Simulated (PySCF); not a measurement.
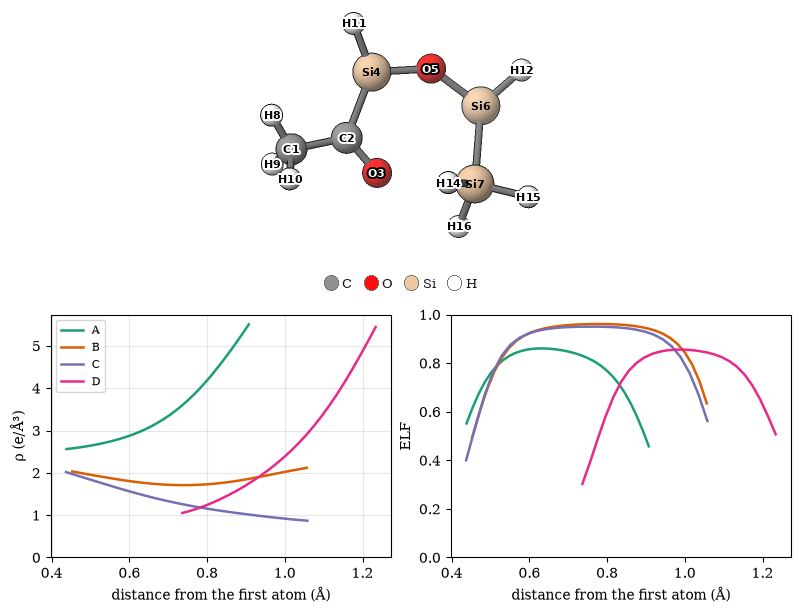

Figure 1: C₂H₉O₂Si₃ (SMILES CC(=O)[SiH]O[SiH2][SiH3]) (doublet). Electron density and ELF along straight lines between neighbouring atoms. The curves leave out the atomic cores. The structure is drawn too.

Geometry: GFN2-xTB.

Level of theory: PySCF, UKS B3LYP, pcH-1 on C H O Si, non-relativistic, mean-field spin-orbit, GIAO.

```xyz
16

C     2.6769    0.5393    0.9140
C     1.3422    0.1461    0.3291
O     0.6260    0.9839   -0.2635
Si    0.7333   -1.5901    0.3604
O    -0.7032   -1.7860   -0.2976
Si   -1.8875   -0.9275   -1.1198
Si   -1.9876    1.2359   -0.3411
H     3.1167   -0.2767    1.4802
H     3.3580    0.8305    0.1146
H     2.5456    1.4067    1.5594
H     1.1008   -2.7678    1.1059
H    -3.0015   -1.8465   -0.8543
H    -1.4957   -1.1456   -2.5185
H    -1.5950    1.3959    1.0628
H    -3.4364    1.5620   -0.3349
H    -1.4001    2.2489   -1.2080
```

### Which curve belongs to which contact (C–C, C–O, C–Si and Si–O)? The first atom named is at distance zero.

Curve A: C–O (1.25 Å): ρ is about 3 e/Å³ halfway; the ELF peaks at about 0.85 between the atoms; a polar covalent bond. Curve B: C–C (1.51 Å): ρ is about 1.7 e/Å³ halfway; the ELF peaks at about 0.95 between the atoms (a covalent bond). Curve C: C–Si (1.84 Å): ρ is about 1 e/Å³ halfway; the ELF peaks at about 0.95 between the atoms: a shared electron pair. Curve D: Si–O (1.59 Å): ρ is about 1.2 e/Å³ halfway; the ELF peaks at about 0.85 between the atoms (a polar covalent bond).

Cost: the PySCF run behind this (16 atoms in its input) took 2.4 min of wall time on one thread of Arm Neoverse V1, with a peak memory of 1 GiB. The host was shared, so the time is rough.
